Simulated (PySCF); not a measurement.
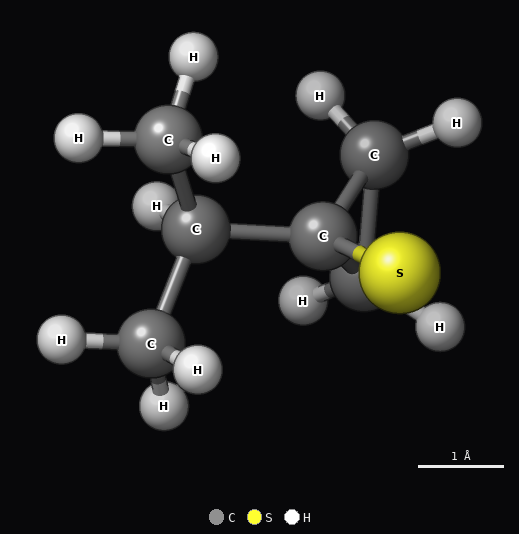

The input geometry (ball-and-stick view, seen at a tilt). Bond lengths as drawn: C–C 1.50 to 1.53 Å, C–H 1.08 to 1.10 Å and C–S 1.78 Å.

**NMR shielding calculation, with input and output: C6H11S (charge −1)**

- system: C6H11S, charge −1, SMILES CC(C)C1([S-])CC1
- method: GIAO LC-wPBE/IGLO-II NMR shielding, non-relativistic, IEF-PCM acetonitrile (PySCF 2.14.0)

The geometry comes from this level: GFN2-xTB. It belongs to a series of runs on one base structure; here: solvent acetonitrile; LC-wPBE/IGLO-II; conv 1e-07; damp 0.2. Figures and captions count atoms from 1; the log counts them from 0 in places.

Input
```
{"job": {"kind": "nmr", "xc": "LC-wPBE", "basis": "IGLO-II", "solvent": "acetonitrile", "pop": false, "scf": {"conv": 1e-07, "damp": 0.2}}, "charge": -1, "multiplicity": 1}
C     -1.106122    -1.456590    -0.468110
C     -0.554436    -0.034526    -0.421336
C     -1.635205     0.942477     0.032686
C      0.625481     0.024668     0.544591
S      0.239984    -0.411561     2.225238
C      1.656284     1.092837     0.284937
C      1.974715    -0.345982    -0.015583
H     -1.330187    -1.765947     0.551144
H     -2.012164    -1.513915    -1.073834
H     -0.362587    -2.139321    -0.877972
H     -0.207580     0.251890    -1.427775
H     -1.268224     1.966853    -0.020724
H     -1.879063     0.720293     1.069944
H     -2.534792     0.855444    -0.578892
H      2.139808     1.547315     1.138440
H      1.520543     1.768828    -0.554077
H      2.054075    -0.642081    -1.057489
H      2.670709    -0.854364     0.637157
```

The first line tells a small driver script what to run in PySCF; the rest is the geometry in Å.

Hardware: 1 CPU thread, shared host.

Launch command:
```bash
OMP_NUM_THREADS=1 python <driver script> task.json out
```

What the program printed
```
damping 0.20 in the first 6 cycles
final grid: 138088 points
cycle   1  E = -633.2542481055  dE =  1.065e+00  |g| = 4.649e-01  |ddm| = 3.226e+00
cycle   2  E = -633.3166026313  dE = -6.235e-02  |g| = 1.855e-01  |ddm| = 9.018e-01
cycle   3  E = -633.3217757481  dE = -5.173e-03  |g| = 6.330e-02  |ddm| = 2.047e-01
cycle   4  E = -633.3225282780  dE = -7.525e-04  |g| = 2.728e-02  |ddm| = 7.442e-02
cycle   5  E = -633.3226770292  dE = -1.488e-04  |g| = 1.284e-02  |ddm| = 4.666e-02
cycle   6  E = -633.3226969671  dE = -1.994e-05  |g| = 1.151e-02  |ddm| = 2.022e-02
cycle   7  E = -633.3227018302  dE = -4.863e-06  |g| = 1.057e-02  |ddm| = 2.192e-02
cycle   8  E = -633.3227264184  dE = -2.459e-05  |g| = 4.663e-04  |ddm| = 8.513e-03
cycle   9  E = -633.3227265728  dE = -1.544e-07  |g| = 2.389e-04  |ddm| = 2.357e-03
cycle  10  E = -633.3227265955  dE = -2.269e-08  |g| = 3.510e-05  |ddm| = 9.087e-04
converged SCF energy = -633.3227265955

GIAO shielding tensors (ppm)
atom      isotropic    diamagn.    paramagn.     s11        s22        s33       span
  0 C      172.138     243.486     -71.348    152.952    169.844    193.616     40.664
  1 C      153.024     234.402     -81.378    137.461    148.615    172.997     35.536
  2 C      172.161     243.478     -71.317    152.942    169.854    193.689     40.747
  3 C      163.342     235.885     -72.544    140.857    141.989    207.179     66.322
  4 S      710.480    1061.329    -350.849    527.702    607.893    995.847    468.145
  5 C      171.196     253.155     -81.959    124.830    184.088    204.670     79.840
  6 C      171.182     253.162     -81.980    124.785    184.066    204.695     79.910
  7 H       29.859      30.935      -1.076     24.273     32.602     32.701      8.428
  8 H       31.709      30.863       0.846     26.514     29.260     39.354     12.840
  9 H       31.444      30.844       0.600     25.903     29.908     38.522     12.619
 10 H       31.275      31.469      -0.194     27.062     29.806     36.956      9.894
 11 H       31.445      30.845       0.601     25.901     29.912     38.522     12.621
 12 H       29.858      30.933      -1.075     24.274     32.596     32.705      8.430
 13 H       31.716      30.868       0.848     26.518     29.266     39.363     12.845
 14 H       31.980      32.817      -0.837     25.861     29.503     40.575     14.714
 15 H       31.702      32.560      -0.858     25.887     28.755     40.463     14.576
 16 H       31.699      32.560      -0.861     25.883     28.754     40.459     14.575
 17 H       31.981      32.819      -0.838     25.860     29.508     40.575     14.716
```

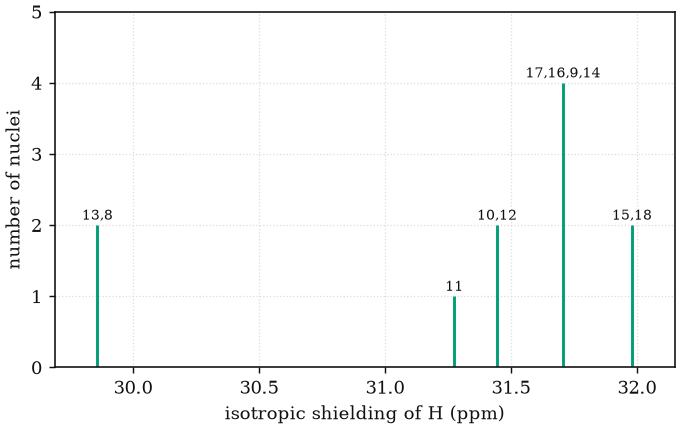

Isotropic shieldings of the hydrogen nuclei in this fixed geometry, labelled by atom number; shielding grows to the right, so chemical shift grows to the left. The least shielded is H13 (29.9 ppm), the most shielded H18 (32.0 ppm).

Summary

- outcome: converged
- total energy: −633.322727 hartree
- HOMO: −6.98 eV
- LUMO: 4.06 eV
- isotropic shielding, C: 153.0 to 172.2 ppm
- isotropic shielding, S: 710.5 ppm
- isotropic shielding, H: 29.9 to 32.0 ppm
- wall time: 2.3 min
- peak memory: 1.2 GiB

Remarks

Settings chosen away from the usual ones: solvent acetonitrile; LC-wPBE/IGLO-II; conv 1e-07; damp 0.2.

Hardware: one thread of Intel Xeon at 2.5 GHz. The machine was shared with other jobs.
